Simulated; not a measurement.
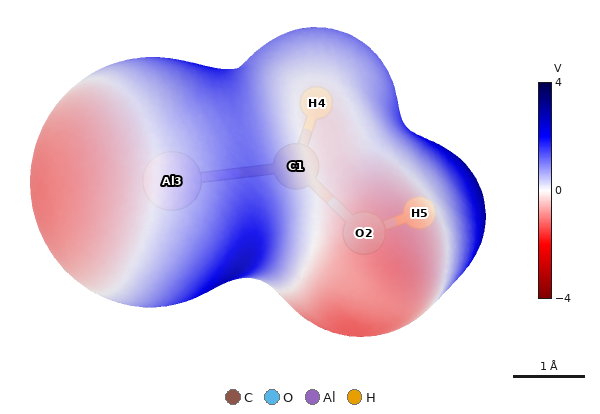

CH$_{2}$AlO (doublet). The molecular electrostatic potential painted on the density surface at 0.004 e/bohr³, seen at a tilt; red is negative and blue positive.

Computed with UKS r2SCAN-D4/def2-SVP.

Input

```
crystal:
  periodic: [false, false, false]
  atoms:
    - { symbol: C, position_ang: [-0.064, -1.01083, -0.01797] }
    - { symbol: O, position_ang: [-0.90096, -0.02162, 0.17971] }
    - { symbol: Al, position_ang: [0.50061, 0.70807, -0.72674] }
    - { symbol: H, position_ang: [-0.17447, -1.8204, 0.71674] }
    - { symbol: H, position_ang: [-1.5355, 0.64377, 0.54675] }
magnetization:
  spin_polarized: true
  initial_magnetization: 1
basis:
  gaussian: { orbitals: def2-SVP }
hamiltonian:
  xc: r2scan
  dispersion: d4
relax:
  f_tol: 0.02
  max_steps: 50
output:
  orbitals: {}
```

Launched as:

```sh
dft run input.yaml --threads 2 --pin off --max-ram 3072MiB --backend cpu --events-out ev --progress --plain --runs-dir out
```

The fields are those of the run's last geometry, not of the input's.

Question: Describe the electrostatic potential map.

Answer: The most negative region (about −1.2 V, or −28 kcal/mol for a unit charge) lies over O2, the most positive (about +3.7 V, or +85 kcal/mol for a unit charge) over H5. O2 is a likely acceptor of a hydrogen bond.

Time and hardware: the r2SCAN-D4/def2-SVP relaxation behind this (5 atoms in its input) took 30 s (wall time) on 2 threads of AMD EPYC 7B13 (Zen 3), with a peak memory of 0.2 GiB. The host was shared, so the time is rough. The program was a development build.
